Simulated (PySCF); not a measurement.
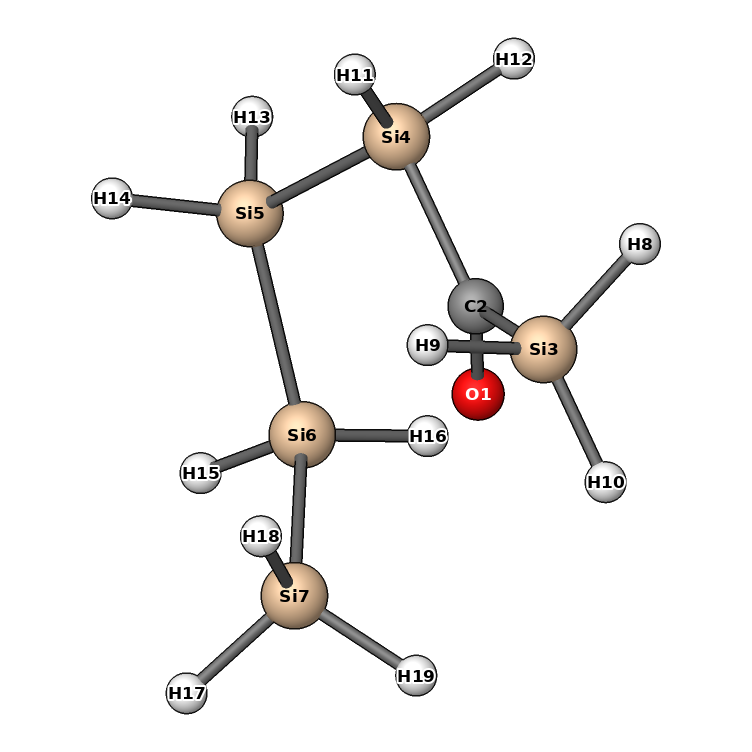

The questions are on isotropic NMR shieldings of the Si atoms. The computed structure is the end point of a GFN2-xTB optimisation. No frequency run is at hand to confirm it as a minimum. Method: GIAO PBE0/pcSseg-1 NMR shielding, non-relativistic, gas phase (PySCF 2.14.0).

### Which Si atom is the most shielded (lowest chemical shift)?

Si5 (476.1 ppm).

### Which Si atom is the least shielded (highest chemical shift)?

Si4 (421.9 ppm).

### How wide is the range of Si shifts?

54.2 ppm.

List the isotropic NMR shieldings of the Si atoms.

| atom | σ (ppm) |
| --- | --- |
| Si3 | 425.0 |
| Si4 | 421.9 |
| Si5 | 476.1 |
| Si6 | 467.3 |
| Si7 | 455.1 |

The geometry is semi-empirical. Around Si such bond lengths and angles can be off by a tenth of an ångström or more and by several degrees, and values that hang on the shape move with them.

Cost: the PBE0/pcSseg-1 NMR shielding run behind this (19 atoms in its input) needed 67 s (wall time) on one thread of Arm Neoverse V1, with a peak memory of 1.1 GiB. The host was shared with other jobs.
